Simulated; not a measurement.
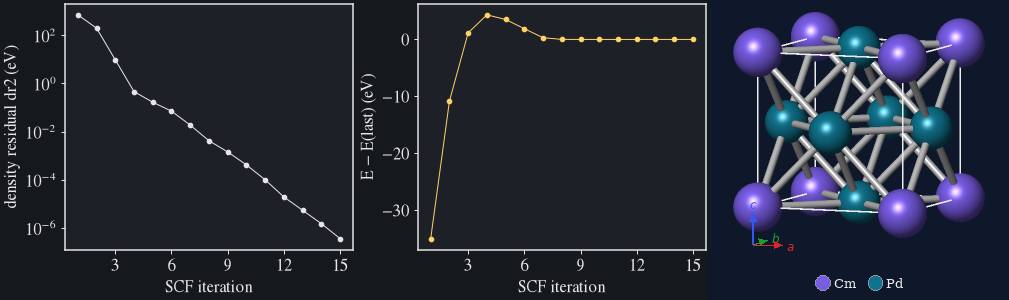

Beside the plot: the structure in its conventional cell.

The plot shows the SCF iterations of a calculation: density residual dr2, Harris–Foulkes energy less its last value.

CmPd3 (4 atoms in the cell), run with an electronic-structure code.

```
crystal:
  lattice:
    - [4.1689465158, 0.0, 0.0]
    - [0.0, 4.1689465158, 0.0]
    - [0.0, 0.0, 4.1689465158]
  atoms:
    - { symbol: Cm, position: [0.0, 0.0, 0.0], spin: 7.0, spin_axis: [0.0, 0.0, 1.0] }
    - { symbol: Pd, position: [0.0, 0.5, 0.5] }
    - { symbol: Pd, position: [0.5, 0.5, 0.0] }
    - { symbol: Pd, position: [0.5, 0.0, 0.5] }
  symmetry: { detect: false }
basis:
  ecutwfc: 420
  ecutrho_ratio: 4
  xc_grid: 3
kpoints:
  mp_grid: { grid: [8, 8, 8] }
hamiltonian:
  xc: pbe
  hubbard: { sites: [{ species: Cm, l: f, u_eff: 2.0 }] }
scf:
  occupations: { method: gaussian, width: 0.05 }
  mixing: { algorithm: anderson, beta: 0.3 }
output:
  forces: true
  stress: true
magnetization:
  noncollinear: true
  spin_orbit: true
```

Run as:
```bash
dft run input.yaml --threads 4 --pin off --max-ram 8192MiB --backend cpu --events-out ev --progress --plain --runs-dir out
```

> Was self-consistency reached?

It was still iterating, at step 15, when the time limit ended it. The residual is still falling at the last step (down to 4 × 10⁻⁷). The program keeps the magnetisation out of the quasi-Newton mixer until iteration 5 and then restarts the mixer with it. From the first spectrum the program read the system as a metal and chose the Kerker preconditioner.

> Read the residual at the first and at the last step drawn.

It starts near 700 and ends near 4 × 10⁻⁷ eV.

Time and hardware: the run behind this (4 atoms in its input) was stopped at its time limit after 6.7 min of wall time on 4 threads of Arm Neoverse V2, with a peak memory of 6.6 GiB. The host was shared, so the time is rough. The program was a development build.
